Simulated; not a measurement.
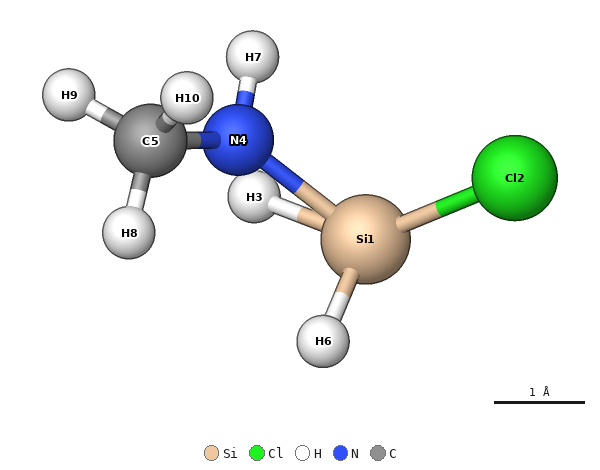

Figure 1. The structure (ball-and-stick view, seen at a tilt; atoms are numbered from 1 in the order of the input). Bond lengths as drawn: Cl–Si 2.09 Å, C–H 1.09 to 1.10 Å, C–N 1.46 Å, H–N 1.01 Å, H–Si 1.50 to 1.63 Å and N–Si 1.84 Å.

**What a change does: single-point calculation on CH₆ClNSi**

System: CH₆ClNSi.
Method of the first run: RKS B97M-V/def2-TZVPP.

The geometry comes from this level: PBE0-D4/def2-TZVP. Text and figures count atoms from 1; the logs count them from 0 in places.

## Input, the first run
```yaml
crystal:
  periodic: [false, false, false]
  atoms:
    - {symbol: Si, position_ang: [-0.641024, 0.061071, -1.564774]}
    - {symbol: Cl, position_ang: [1.031779, 0.100984, -2.823956]}
    - {symbol: H, position_ang: [-1.407335, 0.878102, -0.375499]}
    - {symbol: N, position_ang: [-0.165827, 0.556298, 0.140481]}
    - {symbol: C, position_ang: [0.363214, -0.263179, 1.228221]}
    - {symbol: H, position_ang: [-0.831883, -1.398235, -1.299622]}
    - {symbol: H, position_ang: [0.158094, 1.516450, 0.184555]}
    - {symbol: H, position_ang: [-0.136872, -1.230324, 1.216407]}
    - {symbol: H, position_ang: [0.191902, 0.206716, 2.198439]}
    - {symbol: H, position_ang: [1.437852, -0.427783, 1.095748]}
basis:
  gaussian: {orbitals: def2-TZVPP}
hamiltonian: {xc: {name: B97M-V}}
```

Command:
```bash
dft run in.yaml --threads 4 --pin off --events-out ev --progress --plain --max-ram 9574MiB
```

Hardware: 4 threads of Arm Neoverse V1, 23 GiB of memory available, shared host.

## Output (the first run)
```
Functional definition: B97M-V
  parameter cx00 = 1.000
  parameter cx01 = 1.308
  parameter cx02 = 1.901
  parameter cx10 = 0.416
  parameter cx11 = 3.070
  parameter css00 = 1.000
  parameter css02 = -1.855
  parameter css10 = -5.668
  parameter css32 = -20.497
  parameter css42 = -20.364
  parameter cos00 = 1.000
  parameter cos01 = 1.573
  parameter cos03 = -6.298
  parameter cos10 = 2.535
  parameter cos32 = -6.427
  parameter b = 6.0
  parameter c = 0.01
  gx(w, u) = cx00 + cx01*u + cx02*u^2 + (cx10 + cx11*u)*w
  gss(w, u) = css00 + css02*u^2 + css10*w + (css32*w^3 + css42*w^4)*u^2
  gos(w, u) = cos00 + cos01*u + cos03*u^3 + cos10*w + cos32*w^3*u^2
  exchange = spin_sum(e_x_unif_s*gx(b97_w, b97_u_x))
  correlation = spin_sum(e_c_pw_mod_same_spin*gss(b97_w, b97_u_same))
      + integral(e_c_pw_mod_opposite_spin*gos(b97_w_opposite, b97_u_opposite)) + vv10(b, c)
1271 factors; their error is unknown
mean field evaluation 1: about -23010.9025 eV, gradient 6.4e1 eV
mean field evaluation 2: about -22971.0576 eV, gradient 1.3e2 eV
mean field evaluation 4: about -23019.9829 eV, gradient 1.3e1 eV
mean field evaluation 8: about -23020.4411 eV, gradient 2.5e-1 eV
mean field evaluation 16: about -23020.4026 eV, gradient 1.6e-3 eV
mean field -23020.40263201 eV, -845.9841929370 hartree, gradient 4.4e-5 eV, S^2 0.000000; 0 other end points of the search recorded, 0 dependent functions left out
reference -23020.40269117 eV, -845.9841951112 hartree; 25, 25 occupied and 205, 205 virtual orbitals, 1271 factors
Total energy: -23020.40269117 eV, -845.9841951112 hartree
```

For the second run the input was changed thus:
```diff
-    - {symbol: Si, position_ang: [-0.641024, 0.061071, -1.564774]}
-    - {symbol: Cl, position_ang: [1.031779, 0.100984, -2.823956]}
-    - {symbol: H, position_ang: [-1.407335, 0.878102, -0.375499]}
-    - {symbol: N, position_ang: [-0.165827, 0.556298, 0.140481]}
-    - {symbol: C, position_ang: [0.363214, -0.263179, 1.228221]}
-    - {symbol: H, position_ang: [-0.831883, -1.398235, -1.299622]}
-    - {symbol: H, position_ang: [0.158094, 1.516450, 0.184555]}
-    - {symbol: H, position_ang: [-0.136872, -1.230324, 1.216407]}
-    - {symbol: H, position_ang: [0.191902, 0.206716, 2.198439]}
-    - {symbol: H, position_ang: [1.437852, -0.427783, 1.095748]}
+    - {symbol: Si, position_ang: [-0.700721, 0.003810, -1.812331]}
+    - {symbol: Cl, position_ang: [1.429530, 0.007421, -2.155525]}
+    - {symbol: H, position_ang: [-1.355085, 0.854072, 0.455967]}
+    - {symbol: N, position_ang: [-0.432927, 0.637068, 0.086715]}
+    - {symbol: C, position_ang: [0.307388, -0.232041, 1.017928]}
+    - {symbol: H, position_ang: [-0.770271, -1.424296, -1.274255]}
+    - {symbol: H, position_ang: [0.049062, 1.526957, -0.016077]}
+    - {symbol: H, position_ang: [-0.258506, -1.151509, 1.153384]}
+    - {symbol: H, position_ang: [0.466660, 0.254504, 1.983039]}
+    - {symbol: H, position_ang: [1.264771, -0.475886, 0.561155]}
```

What does this change do to the results?

With the same method and basis, the second run lies 37.1 kcal/mol lower.

## Output (the second run)
```
Functional definition: B97M-V
  parameter cx00 = 1.000
  parameter cx01 = 1.308
  parameter cx02 = 1.901
  parameter cx10 = 0.416
  parameter cx11 = 3.070
  parameter css00 = 1.000
  parameter css02 = -1.855
  parameter css10 = -5.668
  parameter css32 = -20.497
  parameter css42 = -20.364
  parameter cos00 = 1.000
  parameter cos01 = 1.573
  parameter cos03 = -6.298
  parameter cos10 = 2.535
  parameter cos32 = -6.427
  parameter b = 6.0
  parameter c = 0.01
  gx(w, u) = cx00 + cx01*u + cx02*u^2 + (cx10 + cx11*u)*w
  gss(w, u) = css00 + css02*u^2 + css10*w + (css32*w^3 + css42*w^4)*u^2
  gos(w, u) = cos00 + cos01*u + cos03*u^3 + cos10*w + cos32*w^3*u^2
  exchange = spin_sum(e_x_unif_s*gx(b97_w, b97_u_x))
  correlation = spin_sum(e_c_pw_mod_same_spin*gss(b97_w, b97_u_same))
      + integral(e_c_pw_mod_opposite_spin*gos(b97_w_opposite, b97_u_opposite)) + vv10(b, c)
1271 factors; their error is unknown
mean field evaluation 1: about -23015.5108 eV, gradient 5.5e1 eV
mean field evaluation 2: about -23006.9198 eV, gradient 8.1e1 eV
mean field evaluation 4: about -23021.9955 eV, gradient 4.7e0 eV
mean field evaluation 8: about -23022.0521 eV, gradient 1.1e-1 eV
mean field evaluation 16: about -23022.0117 eV, gradient 6.3e-4 eV
mean field -23022.01166736 eV, -846.0433238955 hartree, gradient 2.6e-5 eV, S^2 0.000000; 0 other end points of the search recorded, 0 dependent functions left out
reference -23022.01172397 eV, -846.0433259760 hartree; 25, 25 occupied and 205, 205 virtual orbitals, 1271 factors
Total energy: -23022.01172397 eV, -846.0433259760 hartree
```

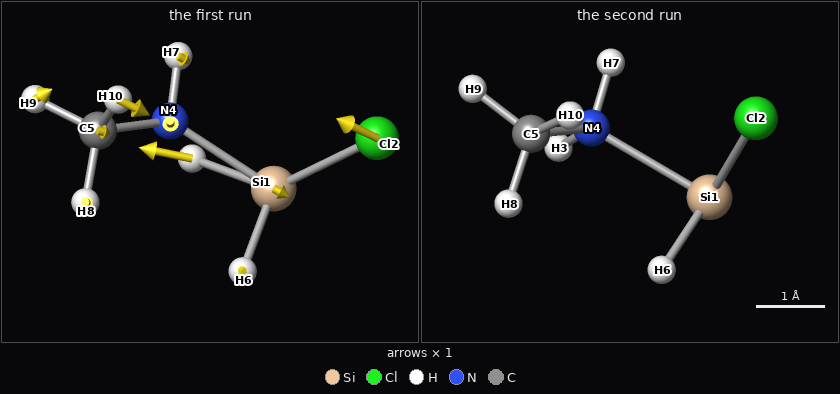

Figure 2. The two input geometries at one scale (ball-and-stick view, seen at a tilt). The yellow arrows on the first give the shifts of the atoms after the best rigid fit, at true length. The largest move after the best rigid fit is that of H3, 0.82 Å. Largest moves by element: H 0.82 Å, Cl 0.81 Å, N 0.29 Å, Si 0.27 Å, C 0.22 Å. Among the contacts that change: Si1–H3 1.634 → 2.509 Å, H3–N4 1.382 → 1.017 Å, Si1–N4 1.838 → 2.020 Å, Si1–Cl2 2.094 → 2.158 Å.

## The two runs side by side

```tsv
quantity	the first run	the second run
outcome	converged	converged
total energy (hartree)	−845.984195	−846.043326
basis functions	230	230
wall time (shared host)	8 s	8 s
```
